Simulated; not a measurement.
## Run report: CoW3, single-point calculation

- system: CoW3 (Fm-3m, 8 atoms in the cell)
- method: DFT PBE, scalar-relativistic, plane waves, PAW, spin-polarised

The structure was built on a prototype by a generator; it need not be a known phase. It belongs to a series of runs on one base structure; here: volume dafm0: 1.18 V/V0. Figures and captions count atoms from 1; the log counts them from 0 in places.

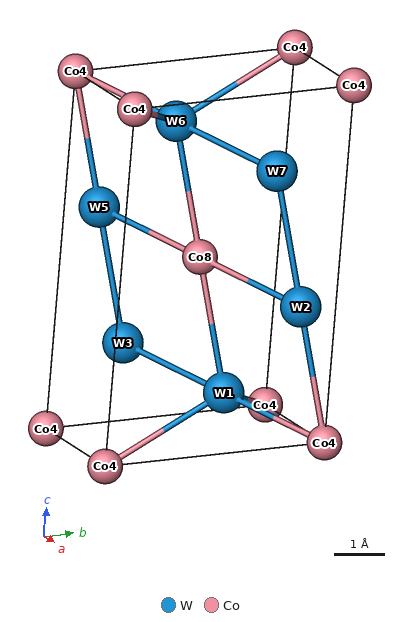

The structure as given in the input (ball-and-stick view of the reduced cell, seen slightly off an axis; atoms are numbered from 1 in the order of the input). An atom can appear more than once, as a periodic image. Near neighbours in the periodic cell (some may lie outside the picture): W has 4 Co at 2.84 Å and 4 W at 2.84 Å; W has 8 W at 2.84 Å; Co has 8 W at 2.84 Å.

**Summary**

```csv
quantity,value
outcome,converged
space group (tolerance 0.01 Å),Fm-3m (225)
electrons treated,118
free energy,−72556.9456 eV
Fermi energy,17.496 eV
gap on the k-point mesh,none (metallic)
net moment of the cell,0.00 μB
integrated absolute moment,4.41 μB
pressure,−30.59 GPa
largest force (length of the vector),0.071 eV/Å
hardware,"1 thread of Intel Xeon @ 2.50GHz (Skylake/Cascade Lake), 189 GiB of memory available, shared host"
wall time,3.6 min
peak memory,1.3 GiB
```

**Remarks**

Spin–orbit coupling is left out, which matters for W. The cell is under a tension of 31 GPa at this level, so it is not at its equilibrium volume.

**Input**
```yaml
crystal:
  lattice:
    - [0.0, 3.2825932281, 3.2825932281]
    - [3.2825932281, 0.0, 3.2825932281]
    - [6.5651864563, 6.5651864563, 0.0]
  atoms:
    - { symbol: W, position: [0.25, 0.25, 0.125] }
    - { symbol: W, position: [0.75, 0.75, 0.375] }
    - { symbol: W, position: [0.5, 0.5, 0.25] }
    - { symbol: Co, position: [1.0, 0.0, 0.0], spin: 2.0 }
    - { symbol: W, position: [0.25, 0.25, 0.625] }
    - { symbol: W, position: [0.75, 0.75, 0.875] }
    - { symbol: W, position: [0.5, 0.5, 0.75] }
    - { symbol: Co, position: [1.0, 0.0, 0.5], spin: -2.0 }
basis:
  ecutwfc: 420
kpoints:
  mp_grid: { grid: [12, 12, 6] }
hamiltonian:
  xc: pbe
scf:
  occupations: { method: gaussian, width: 0.1 }
  lower_state_search: "off"
output:
  forces: true
  stress: true
  eigenvalues: true
  populations: true
magnetization:
  spin_polarized: true
```

Command:
```bash
dft run input.yaml --threads 1 --pin off --max-ram 2560MiB --backend cpu --events-out ev --progress --plain --runs-dir out
```

**Output**
```
Engine: dft, x86_64-unknown-linux-gnu
Pseudopotentials: kind: paw
Pseudopotential: W, paw, valence charge 14, recommended cutoff 420 eV (normal), W.paw
Pseudopotential: Co, paw, valence charge 17, recommended cutoff 420 eV (normal), Co.paw
Functional definition: PBE
  parameter kappa = 0.804
  parameter beta = 0.06672455060314922
  exchange = pbe_x(kappa = kappa, mu = beta*pi^2/3)
  correlation = pbe_c(beta = beta)
Crystal: 8 atoms, lattice volume = 141.485 Å³
Basis set: ecut = 420 eV, 2791 PW (Γ), exchange–correlation on 64×64×128 points (8 copies of the dense FFT grid, shifted against one another)
Bands: 74, of which v1, the nominal top of the filled ones, is band 59 counted from 1 (58 counted from 0)
Symmetry: 12 space group operations
Space group: R-3m (ITA 166), of the structure as read, at distance tolerance 5.2e-5 Å
Magnetic group: BNS 166.102 (UNI 1332), of the structure as read, at distance tolerance 5.2e-5 Å
k-points: 98 of 864
Non-local potential: W, projectors of the file, l = 0: 3, l = 1: 2, l = 2: 2, l = 3: 1
Non-local potential: Co, projectors of the file, l = 0: 3, l = 1: 2, l = 2: 3, l = 3: 1
PAW form: soft (Blöchl's): semilocal exchange-correlation on the pseudo side does not see the compensation charge
PAW one-centre angular grid: W, 590 points (default); XC on 64 Gauss nodes
PAW one-centre angular grid: Co, 590 points (default); XC on 64 Gauss nodes
Initial density: superposition of atomic densities (chi_scale 0.1, normalization cell)
Starting moments: Σ|m| = 4 μB on 2 of 8 sites
Starting magnetic order: antiferromagnet; a translation exchanges its spin sublattices: spin-degenerate at every k-point
Initial wavefunctions: pseudopotential atomic-orbital guess
Functional: x = pbe(κ = 0.804, μ = 0.2195149727645171), c = pbe(β = 0.06672455060314922)
SCF iter   1: F=—  HF=-72560.196225 eV  |F-HF|=—  |Δ(HF+E_count)|=         —  Δρ=1.01e-1 (↑1.01e-1 ↓1.01e-1)  dr2=4.36e1  dr2_m=4.81e0  M=0.000 μB ∫|m|=1.732 μB  β_m=0.30  ethr=3.10e-3  ⟨swp⟩=5.0  Hψ=21829  notcnv=0  defer=3
preconditioner: auto → Kerker (q_TF=auto, 2.647 Å⁻¹)  [metal: Δε(μ)=0.008 eV  Ē_g=4.753 eV  σ=0.100 eV  W_gap=0.05  n_scr=36 (ndim 8)  ℏωp=22.9 eV  f_vac=0.000  D(μ)=8.27/eV (n_scr^D=90)]
spin=Collinear: Kerker preconditioning applied to the charge; magnetization (m = ρ↑ − ρ↓) channel mixes plain (no charge-response kernel on spin).
SCF iter   2: F=—  HF=-72561.652430 eV  |F-HF|=—  |Δ(HF+E_count)|=    1.46e0  Δρ=1.51e-1 (↑1.51e-1 ↓1.51e-1)  dr2=9.14e1  dr2_m=2.58e0  M=0.000 μB ∫|m|=5.178 μB  β_m=1.00  ethr=3.10e-3  ⟨swp⟩=3.1  Hψ=15711  notcnv=0  defer=669
SCF iter   3: F=—  HF=-72556.927389 eV  |F-HF|=—  |Δ(HF+E_count)|=    4.73e0  Δρ=3.95e-2 (↑3.95e-2 ↓3.95e-2)  dr2=2.98e0  dr2_m=1.48e0  M=0.000 μB ∫|m|=3.881 μB  β_m=0.30  ethr=3.10e-3  ⟨swp⟩=2.6  Hψ=15098  notcnv=0  defer=714
SCF iter   4: F=—  HF=-72556.712690 eV  |F-HF|=—  |Δ(HF+E_count)|=   2.15e-1  Δρ=2.06e-2 (↑2.06e-2 ↓2.06e-2)  dr2=6.63e-1  dr2_m=3.49e-1  M=0.000 μB ∫|m|=4.133 μB  β_m=1.00  ethr=2.52e-3  ⟨swp⟩=3.8  Hψ=14366  notcnv=0  defer=625
SCF iter   5: F=—  HF=-72556.893003 eV  |F-HF|=—  |Δ(HF+E_count)|=   1.80e-1  Δρ=1.12e-2 (↑1.12e-2 ↓1.12e-2)  dr2=3.87e-1  dr2_m=5.01e-2  M=0.000 μB ∫|m|=4.390 μB  β_m=1.00  ethr=5.62e-4  ⟨swp⟩=2.3  Hψ=13999  notcnv=0  defer=595
SCF iter   6: F=—  HF=-72556.889569 eV  |F-HF|=—  |Δ(HF+E_count)|=   3.43e-3  Δρ=4.31e-3 (↑4.31e-3 ↓4.31e-3)  dr2=1.13e-1  dr2_m=3.07e-4  M=0.000 μB ∫|m|=4.423 μB  β_m=0.30  ethr=3.28e-4  ⟨swp⟩=2.0  Hψ=7919  notcnv=0  defer=585
SCF iter   7: F=—  HF=-72556.918325 eV  |F-HF|=—  |Δ(HF+E_count)|=   2.88e-2  Δρ=6.33e-3 (↑6.33e-3 ↓6.33e-3)  dr2=1.02e-1  dr2_m=2.82e-2  M=0.000 μB ∫|m|=4.257 μB  β_m=0.30  ethr=9.60e-5  ⟨swp⟩=1.9  Hψ=7609  notcnv=0  defer=575
SCF iter   8: F=—  HF=-72556.927446 eV  |F-HF|=—  |Δ(HF+E_count)|=   9.12e-3  Δρ=1.42e-3 (↑1.42e-3 ↓1.42e-3)  dr2=1.79e-3  dr2_m=2.00e-3  M=0.000 μB ∫|m|=4.335 μB  β_m=0.30  ethr=8.69e-5  ⟨swp⟩=1.0  Hψ=6683  notcnv=0  defer=575
SCF iter   9: F=—  HF=-72556.934947 eV  |F-HF|=—  |Δ(HF+E_count)|=   7.50e-3  Δρ=8.99e-4 (↑8.99e-4 ↓8.99e-4)  dr2=6.60e-4  dr2_m=8.05e-4  M=0.000 μB ∫|m|=4.346 μB  β_m=0.30  ethr=1.52e-6  ⟨swp⟩=2.1  Hψ=11418  notcnv=0  defer=575
Mixer restart at iter 9: flushing history
spin-set hold released at iteration 9 (site moments contracting): the magnetisation degrees of freedom join the quasi-Newton model from the next iteration; the mixer history was flushed
SCF iter  10: F=—  HF=-72556.939192 eV  |F-HF|=—  |Δ(HF+E_count)|=   4.24e-3  Δρ=7.48e-4 (↑7.48e-4 ↓7.48e-4)  dr2=1.29e-3  dr2_m=3.59e-4  M=0.000 μB ∫|m|=4.369 μB  β_m=0.65  ethr=5.59e-7  ⟨swp⟩=2.0  Hψ=12341  notcnv=0  defer=575
SCF iter  11: F=—  HF=-72556.944474 eV  |F-HF|=—  |Δ(HF+E_count)|=   5.28e-3  Δρ=2.31e-3 (↑2.31e-3 ↓2.31e-3)  dr2=1.93e-2  dr2_m=1.31e-3  M=0.000 μB ∫|m|=4.339 μB  β_m=0.29  ethr=5.59e-7  ⟨swp⟩=2.0  Hψ=12468  notcnv=0  defer=575  recentre
SCF iter  12: F=—  HF=-72556.943808 eV  |F-HF|=—  |Δ(HF+E_count)|=   6.66e-4  Δρ=9.85e-4 (↑9.85e-4 ↓9.85e-4)  dr2=3.16e-3  dr2_m=4.89e-4  M=0.000 μB ∫|m|=4.392 μB  β_m=0.51  ethr=5.59e-7  ⟨swp⟩=2.0  Hψ=12641  notcnv=0  defer=575
SCF iter  13: F=—  HF=-72556.945259 eV  |F-HF|=—  |Δ(HF+E_count)|=   1.45e-3  Δρ=1.93e-4 (↑1.93e-4 ↓1.93e-4)  dr2=1.02e-4  dr2_m=1.16e-5  M=0.000 μB ∫|m|=4.398 μB  β_m=0.76  ethr=5.59e-7  ⟨swp⟩=2.0  Hψ=12618  notcnv=0  defer=575
SCF iter  14: F=—  HF=-72556.945288 eV  |F-HF|=—  |Δ(HF+E_count)|=   2.90e-5  Δρ=2.46e-4 (↑2.46e-4 ↓2.46e-4)  dr2=1.96e-4  dr2_m=2.40e-5  M=0.000 μB ∫|m|=4.397 μB  β_m=0.88  ethr=8.67e-8  ⟨swp⟩=1.0  Hψ=6874  notcnv=0  defer=575
SCF iter  15: F=—  HF=-72556.945280 eV  |F-HF|=—  |Δ(HF+E_count)|=   8.14e-6  Δρ=5.71e-5 (↑5.71e-5 ↓5.71e-5)  dr2=1.16e-5  dr2_m=1.41e-6  M=0.000 μB ∫|m|=4.400 μB  β_m=0.80  ethr=8.67e-8  ⟨swp⟩=1.2  Hψ=6708  notcnv=0  defer=575
SCF iter  16: F=—  HF=-72556.945637 eV  |F-HF|=—  |Δ(HF+E_count)|=   3.57e-4  Δρ=2.65e-5 (↑2.65e-5 ↓2.65e-5)  dr2=3.12e-6  dr2_m=1.01e-7  M=0.000 μB ∫|m|=4.401 μB  β_m=0.90  ethr=9.84e-9  ⟨swp⟩=2.0  Hψ=8634  notcnv=0  defer=581
SCF iter  17: F=—  HF=-72556.945637 eV  |F-HF|=—  |Δ(HF+E_count)|=   9.84e-8  Δρ=2.64e-5 (↑2.64e-5 ↓2.64e-5)  dr2=2.92e-6  dr2_m=1.27e-7  M=0.000 μB ∫|m|=4.401 μB  β_m=0.75  ethr=2.64e-9  ⟨swp⟩=1.0  Hψ=6663  notcnv=0  defer=581
SCF iter  18: F=-72556.945637 eV  HF=-72556.945637 eV  |F-HF|=3.89e-8  |Δ(HF+E_count)|=   1.25e-7  Δρ=3.84e-6 (↑3.84e-6 ↓3.84e-6)  dr2=5.11e-8  dr2_m=7.09e-9  M=0.000 μB ∫|m|=4.401 μB  ethr=8.47e-11  ⟨swp⟩=9.2  Hψ=28444  notcnv=0
SCF 1 converged in 18 iterations: F = -72556.945637 eV  dr2 = 5.11e-8
  greatest PAW one-centre occupation: 1.001 electrons in one spin orbital (limit 2), on the Co atom at site 7 (counted from 0), in its partial waves of l = 1
```

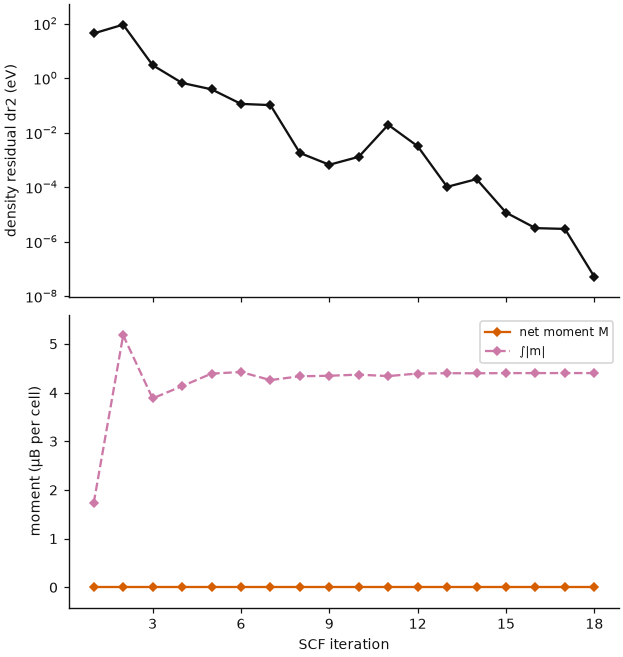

Convergence of the self-consistent field: density residual dr2 and magnetic moment against the SCF iteration. The residual falls unevenly and jumps up by a factor of two or more 2 times on the way down. The net moment stays at 0.0 μB per cell.

```
SCF converged after 18 iterations
Magnetization: 0.0000 μB (59.0000 up, 59.0000 down)
Absolute magnetization: 4.4105 μB (∫|ρ↑−ρ↓|, with the PAW one-centre terms)
Spin contamination: 2.0847 ħ² per cell (⟨S²⟩ above its minimum at these occupations)
Per-site moments (μB) at R_I (Å): [(0.11852857232804032, 1.1726587644049484), (-0.1185285723280407, 1.1726587644049482), (-2.871438907748474e-17, 1.1726587644049482), (1.732970357924111, 1.1726587644049484), (-0.11852857232804062, 1.172658764404948), (0.11852857232804065, 1.1726587644049482), (2.1624126054467756e-17, 1.172658764404948), (-1.732970357924111, 1.1726587644049484)]
Free energy (F): -72556.945637 eV
Harris-Foulkes:  -72556.945637 eV  (|F-HF|=3.89e-8)
Internal energy: -72556.898198 eV  (E = F + TS)
E sigma→0 (E₀):  -72556.921917 eV
Entropy (-TS):   -0.047439 eV (-5.930 meV/atom)
Fermi energy:    17.496229 eV
--- Per-component energies (eV) ---
  E_band       = -1437.222287
  E_kinetic    = 3549.735434
  E_local      = -11179.697201  (includes V_loc(G=0)·N_el)
  E_nonlocal   = 911.342997
  E_hartree    = 4407.447440
  E_xc         = -1898.176606
  E_vxc        = -1814.468074  (∫ρ·V_xc dr)
  E_paw        = -54400.199478  (= ΣΔE_a)
  E_vpaw       = -1719.010087  (= ΣTr[D̂ρ^β])
  E_aug_tail   = -0.000194  (compensation charges beyond the density's cutoff)
  E_ewald      = -13947.350590
  E_smearing   = -0.047439  (= −TS)
  E_closure    = -0.000000  (closes the sum)
  Σ components = -72556.945637   (vs F -72556.945637, Δ=0.00e0)
--- Forces (eV/Å), atoms counted from 1 ---
  atom   1  W     -0.04101933    -0.04101933     0.04101933
  atom   2  W      0.04101933     0.04101933    -0.04101933
  atom   3  W      0.00000000     0.00000000    -0.00000000
  atom   4  Co     0.00000000     0.00000000    -0.00000000
  atom   5  W     -0.04101933    -0.04101933     0.04101933
  atom   6  W      0.04101933     0.04101933    -0.04101933
  atom   7  W     -0.00000000    -0.00000000     0.00000000
  atom   8  Co     0.00000000     0.00000000     0.00000000
  max |Σ_I F_I| component: 5.56e-17 eV/Å
--- Stress (GPa, compression-positive) ---
      -30.594422       0.171841      -0.171841
        0.171841     -30.594422      -0.171841
       -0.171841      -0.171841     -30.594422
  P = ⅓ Tr σ = -30.5944 GPa (-305.944 kbar)
--- Band table (eV; the first three rows and the last of 196) ---
  k-point 0 ↑: bands = ["-78.9029", "-76.8584", "-56.8730", "-56.8632", "-56.8133", "-56.8040", "-56.4269", "-56.4223", "-42.1501", "-42.1501", "-42.1416", "-40.1516", "-40.1479", "-40.1479", "-21.1426", "-21.1426", "-21.1016", "-21.0642", "-21.0642", "-21.0617", "-21.0341", "-21.0341", "-21.0254", "-20.9756", "-20.9727", "-20.9727", "-20.5368", "-20.5077", "-20.5072", "-20.5072", "-20.4818", "-20.4818", "9.0629", "11.8835", "12.3448", "13.1570", "13.1570", "14.5404", "14.5404", "14.5609", "14.5976", "14.5976", "14.7212", "14.7212", "14.7268", "14.7518", "14.7518", "14.8556", "15.1689", "15.1689", "15.3234", "15.4195", "15.4195", "16.1664", "16.1965", "16.1965", "16.4763", "16.4763", "17.9416", "17.9416", "18.1223", "18.1223", "18.2381", "19.7245", "19.7245", "20.0176", "20.0176", "20.0704", "20.0704", "20.1339", "20.1339", "20.1340", "20.3364", "20.3364"]
  k-point 1 ↑: bands = ["-78.9029", "-76.8584", "-56.8730", "-56.8632", "-56.8133", "-56.8040", "-56.4266", "-56.4226", "-42.1501", "-42.1501", "-42.1416", "-40.1517", "-40.1479", "-40.1479", "-21.1406", "-21.1406", "-21.1095", "-21.0814", "-21.0710", "-21.0710", "-21.0292", "-21.0292", "-21.0019", "-20.9729", "-20.9729", "-20.9663", "-20.5376", "-20.5120", "-20.5055", "-20.5055", "-20.4835", "-20.4835", "9.1639", "11.2756", "12.9720", "13.2030", "13.2030", "14.2933", "14.3077", "14.3077", "14.5623", "14.5812", "14.5812", "14.7502", "14.7502", "14.8499", "14.8499", "15.0214", "15.2147", "15.2147", "15.4875", "15.4875", "15.5976", "16.1830", "16.1830", "16.2566", "16.4409", "16.4409", "17.9253", "17.9253", "18.0538", "18.2229", "18.2229", "19.7243", "19.7471", "19.7471", "19.8735", "19.8735", "19.9922", "19.9922", "20.1234", "20.1234", "20.4588", "20.4588"]
  k-point 2 ↑: bands = ["-78.9029", "-76.8584", "-56.8728", "-56.8633", "-56.8135", "-56.8039", "-56.4258", "-56.4234", "-42.1501", "-42.1501", "-42.1416", "-40.1516", "-40.1479", "-40.1479", "-21.1361", "-21.1361", "-21.1229", "-21.1024", "-21.0822", "-21.0822", "-21.0223", "-21.0223", "-20.9732", "-20.9732", "-20.9725", "-20.9507", "-20.5378", "-20.5225", "-20.5008", "-20.5008", "-20.4881", "-20.4881", "9.4605", "10.5543", "13.3260", "13.3260", "13.7106", "14.0161", "14.0161", "14.0889", "14.3131", "14.5074", "14.5074", "14.8103", "14.8103", "14.8579", "14.8579", "14.9415", "15.3777", "15.3777", "15.5953", "15.5953", "16.0292", "16.1332", "16.1332", "16.3702", "16.3702", "16.5969", "17.7719", "17.8889", "17.8889", "18.5123", "18.5123", "18.8537", "19.4441", "19.4441", "19.7999", "19.7999", "19.9245", "19.9245", "20.2632", "20.2632", "20.5053", "20.5053"]
  k-point 97 ↓: bands = ["-78.9029", "-76.8584", "-56.8660", "-56.8660", "-56.8074", "-56.8074", "-56.4282", "-56.4282", "-42.1501", "-42.1501", "-42.1416", "-40.1517", "-40.1479", "-40.1479", "-21.2098", "-21.1975", "-21.1659", "-21.1345", "-21.0849", "-21.0537", "-21.0384", "-21.0318", "-20.9594", "-20.9362", "-20.9036", "-20.8989", "-20.5311", "-20.5270", "-20.5046", "-20.5017", "-20.4696", "-20.4692", "12.1932", "12.2041", "12.7658", "12.8428", "13.3117", "13.3336", "13.4323", "13.4719", "14.6950", "14.7336", "14.7515", "14.9038", "14.9264", "15.1512", "15.1635", "15.2321", "15.3128", "15.5457", "15.7578", "15.8067", "15.8750", "15.8955", "16.0039", "16.2014", "16.6836", "16.9559", "17.2118", "17.5282", "17.5753", "17.7377", "17.8375", "17.9976", "18.5856", "18.6335", "19.2212", "19.2576", "19.3826", "19.4430", "20.2071", "20.2240", "20.4781", "20.5025"]
--- Löwdin populations: 8 sites ---
  site symbol       q [e]    m [muB]
     0      W     13.8573     0.1633
     1      W     13.8573    -0.1633
     2      W     13.9798    -0.0000
     3     Co     16.5300     1.6922
     4      W     13.8573    -0.1633
     5      W     13.8573     0.1633
     6      W     13.9798    -0.0000
     7     Co     16.5300    -1.6922
  spilling = 0.013148 (of n_electrons = 118.000000)
```

**File populations.tsv**
```
# site	symbol	l	j	q_up	q_dn
# orbitals = lowdin
# n_electrons = 118.000000
# spilling = 0.013148
0	W	0_5S	-	0.988864	0.988849
0	W	0_6S	-	0.486371	0.485672
0	W	1_5P	-	2.996586	2.996402
0	W	2_5D	-	2.538457	2.376065
1	W	0_5S	-	0.988849	0.988864
1	W	0_6S	-	0.485672	0.486371
1	W	1_5P	-	2.996402	2.996586
1	W	2_5D	-	2.376065	2.538457
2	W	0_5S	-	0.986242	0.986242
2	W	0_6S	-	0.497545	0.497545
2	W	1_5P	-	2.993859	2.993859
2	W	2_5D	-	2.512236	2.512236
3	Co	0_3S	-	0.994771	0.995047
3	Co	0_4S	-	0.427640	0.414427
3	Co	1_3P	-	2.998889	2.998869
3	Co	2_3D	-	4.689801	3.010541
4	W	0_5S	-	0.988849	0.988864
4	W	0_6S	-	0.485672	0.486371
4	W	1_5P	-	2.996402	2.996586
4	W	2_5D	-	2.376065	2.538457
5	W	0_5S	-	0.988864	0.988849
5	W	0_6S	-	0.486371	0.485672
5	W	1_5P	-	2.996586	2.996402
5	W	2_5D	-	2.538457	2.376065
6	W	0_5S	-	0.986242	0.986242
6	W	0_6S	-	0.497545	0.497545
6	W	1_5P	-	2.993859	2.993859
6	W	2_5D	-	2.512236	2.512236
7	Co	0_3S	-	0.995047	0.994771
7	Co	0_4S	-	0.414427	0.427640
7	Co	1_3P	-	2.998869	2.998889
7	Co	2_3D	-	3.010541	4.689801
```

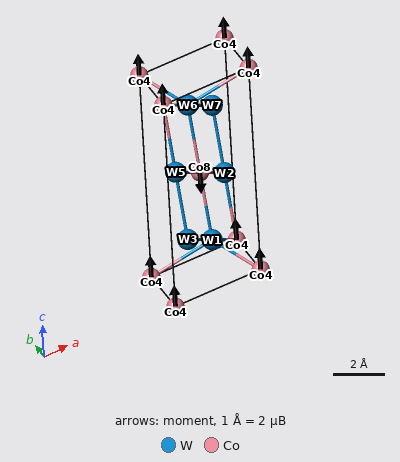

Magnetic moments of the sites as black arrows (ball-and-stick view of the reduced cell, seen slightly off an axis; atoms are numbered from 1 in the order of the input); small moments hardly show. The run is collinear, so the axis drawn is arbitrary. Site moments: Co4 (1.73 μB); Co8 (−1.73 μB); W2 (−0.12 μB); W6 (0.12 μB); W5 (−0.12 μB); W1 (0.12 μB). They are counted near the atoms and needn't add up to the moment of the cell.

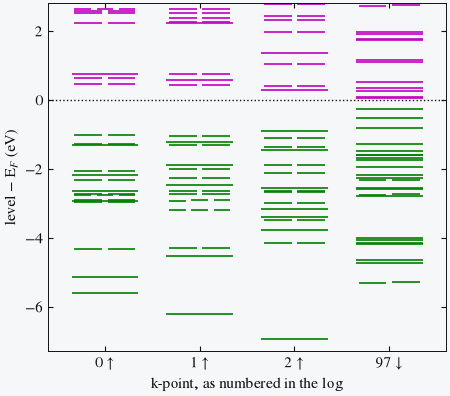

Kohn–Sham levels near the Fermi level (dotted) at the few k-points that the log prints; levels within 0.02 eV of each other stand side by side. The system is metallic on the full mesh.
